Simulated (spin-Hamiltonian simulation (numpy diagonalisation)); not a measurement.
# EPR of Gd³⁺ as the crystal turns

Each point is a computed resonance of Gd³⁺ at 9.5 GHz for one direction of the field in the zy plane; larger points absorb more strongly. Spin S = 7/2; g = 1.9925; D = 242 MHz. Nuclei are left out.

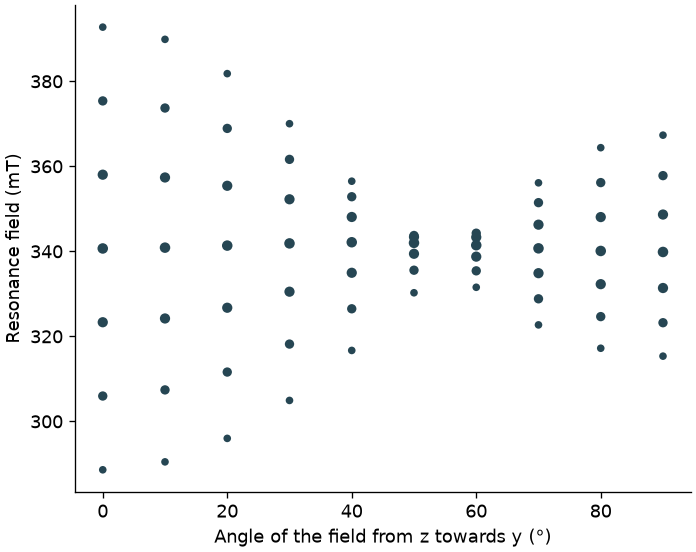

A spin of 7/2 has seven allowed transitions in a strong field. With the field along z the lines run from 288.6 to 392.7 mT. Among the angles drawn the pattern is narrowest at 60°, near the magic angle of 54.7° at which 3 cos²θ − 1, and with it the first-order shift by D, vanishes.
